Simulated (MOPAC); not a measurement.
**Optimise calculation, with input and output: C₂H₆Ni**

- system: C₂H₆Ni
- method: PM7, closed shell, dispersion built in, COSMO solvent methanol (MOPAC 23.2.5)

The geometry comes from this level: GFN2-xTB.

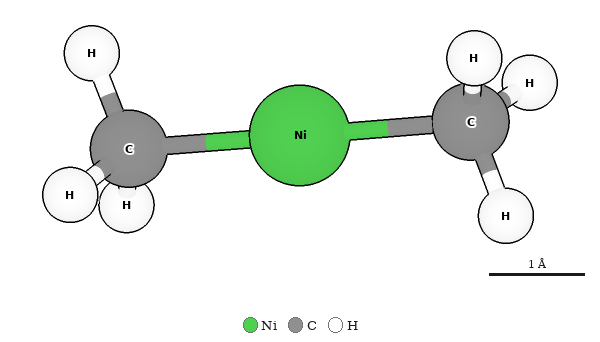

**Figure 1.** The structure (ball-and-stick view, seen at a tilt). Sticks mark near contacts. Bond lengths as drawn: C–H 1.11 Å and C–Ni 1.92 to 1.93 Å.

**The input (mol.mop)**
```
PM7 ITRY=51 EPS=32.6 CYCLES=30 FREQ EF AUX(PRECISION=6) THREADS=1
optimise of C2H6Ni

Ni    0.000000  0    0.000000  0    0.000000  0   0   0   0
C     1.924635  1    0.000000  0    0.000000  0   1   0   0
H     1.107030  1  109.560930  1    0.000000  0   2   1   0
H     1.106957  1  109.481330  1  120.351360  1   2   3   1
H     1.107819  1  109.477670  1 -120.006600  1   2   4   3
C     1.925755  1  155.147970  1  179.795940  1   1   5   2
H     1.106957  1  109.622600  1   55.260740  1   6   1   5
H     1.107291  1  109.489850  1  119.733980  1   6   7   1
H     1.106898  1  109.451280  1  119.999640  1   6   7   8
```

Machine: 1 thread of Arm Neoverse V2, 128 GiB of memory available, shared host.

Launch command:
```bash
mopac mol.mop
```

**Output**
```
MOPAC v23.2.5
PM7 CALCULATION RESULTS

 *  PM7        - The PM7 Hamiltonian to be used
 *  EPS=32.6   - USE COSMO IMPLICIT SOLVATION MODEL
 *  EF         - USE EF ROUTINE FOR MINIMUM SEARCH
 *  THREADS=1  - MULTI-THREADING NOT USED
 *  CYCLES=    - DO A MAXIMUM OF 30 STEPS
 *  ITRY=      - DO A MAXIMUM OF    51 ITERATIONS FOR SCF
 *  AUX        - OUTPUT AUXILIARY INFORMATION

          UNRECOGNIZED KEY-WORDS: (FREQ)

          IF THESE ARE DEBUG KEYWORDS, ADD THE KEYWORD "DEBUG".
 *
 *  Errors detected in keywords.  Job stopped here to avoid wasting time.
 *

 *                                                                            *
 *     Error and normal termination messages reported in this calculation     *
 *                                                                            *
 * UNRECOGNIZED KEY-WORDS: (FREQ)                                             *
 * IF THESE ARE DEBUG KEYWORDS, ADD THE KEYWORD "DEBUG".                      *
 * JOB ENDED NORMALLY                                                         *
 *                                                                            *

 TOTAL JOB TIME:             0.00 SECONDS

 == MOPAC DONE ==
```

**What the run reported**

```csv
quantity,value
outcome,refused by the program
```

**Diagnosis**

Some settings of this run were drawn to be unusual or wrong. The program refused the input: “UNRECOGNIZED KEY-WORDS: (FREQ)”
